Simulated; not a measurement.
# BPH4 (SMILES BP): methods side by side

BPH4: 6 atoms, total charge 0, spin state singlet. SMILES: `BP`. The coordinates come from a GFN2-xTB relaxation.

Quantity: the electronic atomisation energy, in eV. The values are calculated. Electronic energies at fixed atoms, without zero-point motion or spin-orbit coupling.

| level | kind | program | value (eV) | less FCI/STO-3G | CPU time (all runs) |
| --- | --- | --- | --- | --- | --- |
| HF/STO-3G | Hartree–Fock | unnamed code | 19.14 | -1.70 | 0.17 s |
| BLYP/STO-3G | GGA | unnamed code | 24.57 | +3.73 | 1.2 s |
| revPBE/STO-3G | GGA | unnamed code | 24.25 | +3.41 | 1.1 s |
| r2SCAN0/STO-3G | hybrid meta-GGA | unnamed code | 24.02 | +3.18 | 2.8 s |
| wB97M-V/STO-3G | range-separated hybrid | unnamed code | 25.05 | +4.21 | 10 s |
| wB97X/STO-3G | range-separated hybrid | unnamed code | 24.25 | +3.41 | 4.5 s |
| B2PLYP/STO-3G | double hybrid | unnamed code | 23.18 | +2.34 | 1.3 s |
| RPA@PBE/STO-3G | RPA | unnamed code | 20.90 | +0.06 | 1.5 s |
| CCSDTQ/STO-3G | coupled cluster or CI | unnamed code | 20.84 | 0.00 | 4.6 s |
| FCI/STO-3G | exact in the basis | unnamed code | 20.84 | 0.00 | 3.6 s |

FCI/STO-3G is exact within its basis and frozen core, so for wave-function methods in that basis the difference is their error; functionals converge differently with the basis, so for them it is only a difference. The values span 19.14 to 25.05 eV. All rows use very small basis sets, so none should be taken for the real molecule's value. In so small a basis fixed costs decide the times, and correlated methods can beat functionals. Times are those of the runs behind each value, whatever else they computed, on shared processors: orders of magnitude only.

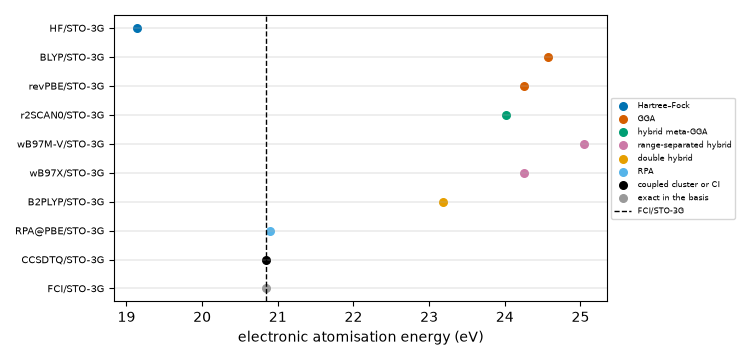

The values of the table, level by level.

Hardware used for the timed runs behind this: one thread of AMD EPYC 7R13 (Zen 3). The hosts were shared with other jobs. The program was a development build.
